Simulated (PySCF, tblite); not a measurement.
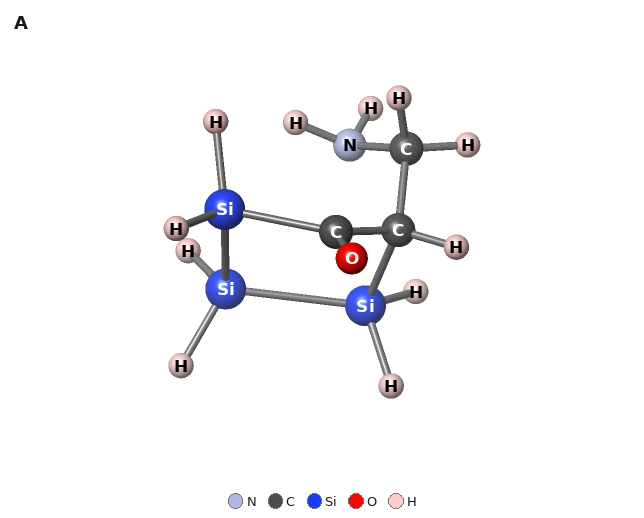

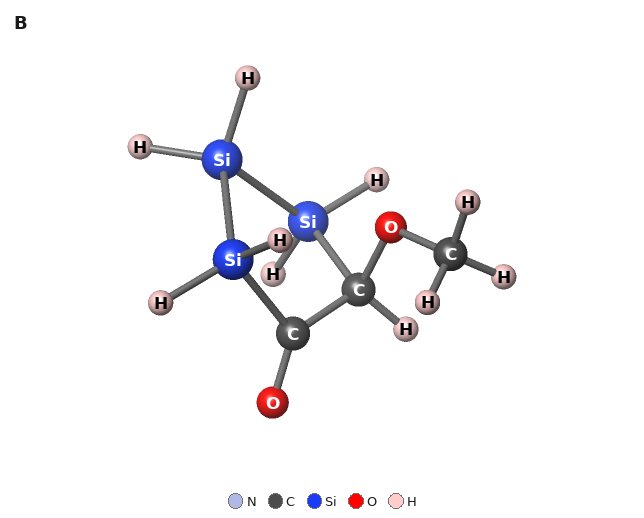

Two related species, optimised with GFN2-xTB; properties computed with PySCF 2.14.0. Both: charge 0, singlet.

Question: Identify both.

Answer: A is C3H11NOSi3 (NC[C@@H]1[SiH2][SiH2][SiH2]C1=O), B is C3H10O2Si3 (CO[C@@H]1[SiH2][SiH2][SiH2]C1=O).

Compare them. With PBE0/pcSseg-1: dipole moment (D), HOMO–LUMO gap (eV), HOMO energy (Kohn–Sham orbital) (eV).

```
                            quantity      A      B
                   dipole moment (D)   4.14   2.66
                  HOMO–LUMO gap (eV)   5.22   5.08
HOMO energy (Kohn–Sham orbital) (eV)  −6.53  −6.61
```

Each is one conformer, and GFN2-xTB frequency runs at these geometries show minima.

The geometry is semi-empirical. Around Si such bond lengths and angles can be off by a tenth of an ångström or more and by several degrees, and values that hang on the shape move with them.

Timing: 4 timed runs behind this (inputs of 18 to 19 atoms) needed 0.89 to 55 s of wall time each, on one thread of Arm Neoverse V1. The hosts were shared, so the times are rough.
